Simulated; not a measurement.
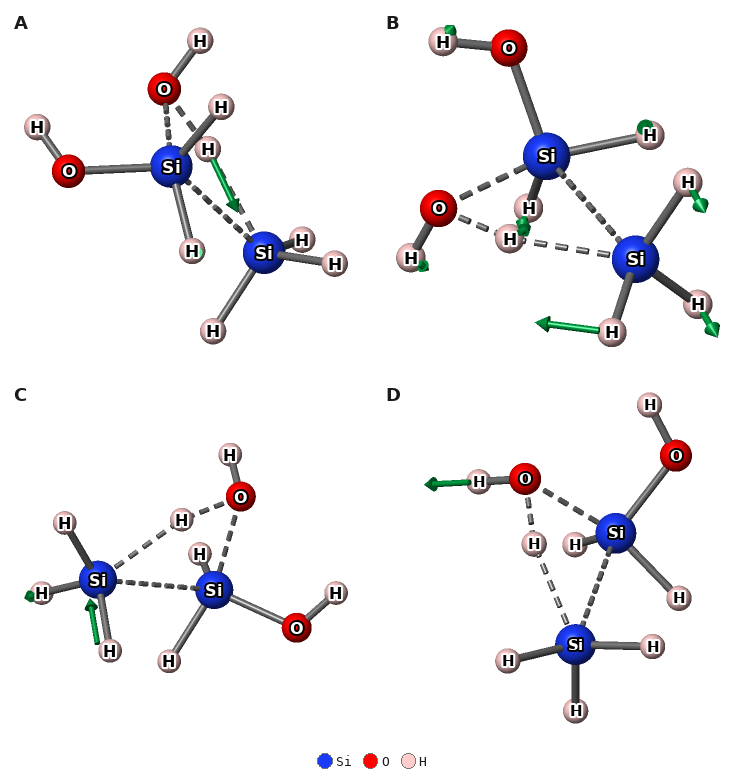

4 normal modes of one molecule or complex, as arrows. Broken sticks mark bonds that form or break. Harmonic vibrations computed with RKS PBE0-D4/def2-TZVP at a stationary point of the same level. It is a saddle point of order 1.

Match the panels to the wavenumbers 1302i cm⁻¹, 431 cm⁻¹, 2231 cm⁻¹, 3812 cm⁻¹.

Answer. A: 1302i cm⁻¹
B: 431 cm⁻¹
C: 2231 cm⁻¹
D: 3812 cm⁻¹

Cost: the PBE0-D4/def2-TZVP vibrational analysis behind this (12 atoms in its input) took 2 min of wall time on 4 threads of Arm Neoverse V2. The host was shared, so the time is rough. The program was a development build.
